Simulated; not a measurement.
```yaml
atoms:
  - { symbol: Ge, position_ang: [-0.0519, 0.1214, -0.9299] }
  - { symbol: O, position_ang: [1.1984, 0.0716, 1.7430] }
  - { symbol: H, position_ang: [0.6806, -0.7572, 1.6294] }
  - { symbol: H, position_ang: [1.8767, -0.0503, 1.0325] }
  - { symbol: H, position_ang: [-1.3863, 0.9898, -0.5849] }
  - { symbol: O, position_ang: [-0.6204, -1.4260, -0.1176] }
  - { symbol: H, position_ang: [-1.5159, -1.3203, 0.2637] }
```

Not at a stationary point (largest force 0.8 eV/Å).

Theory: RKS PBE/def2-SVP.

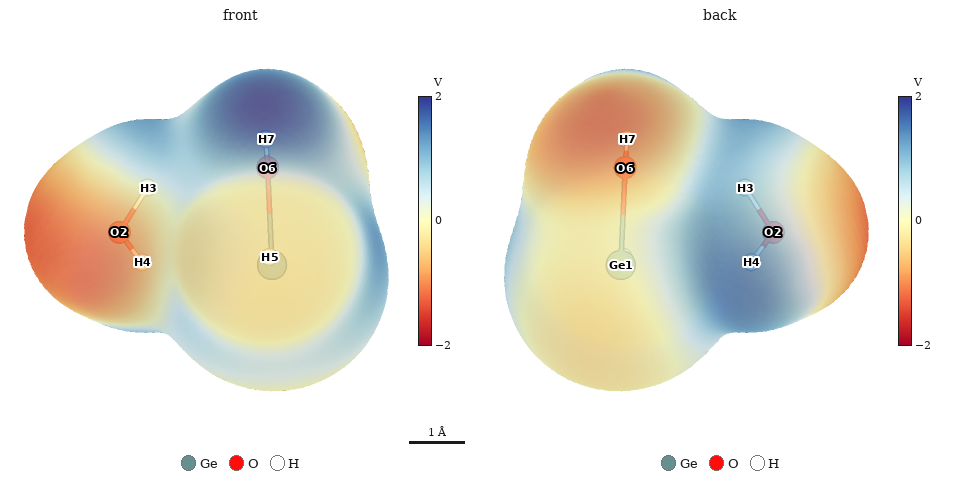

GeH2O···H2O. The electrostatic potential painted on the density surface at 0.001 e/bohr³, seen from the front and from behind; the colour scale runs from red (negative) to blue (positive).

### Describe the electrostatic potential map.

The most negative region (about −1.3 V) lies over O2, the most positive (about +1.8 V) over H7. O2 is a likely acceptor of a hydrogen bond.

Timing: the PBE/def2-SVP relaxation behind this (7 atoms in its input) took 34 s of wall time on one thread of Arm Neoverse V2, with a peak memory of 0.14 GiB. The host was shared, and the program was a development build.
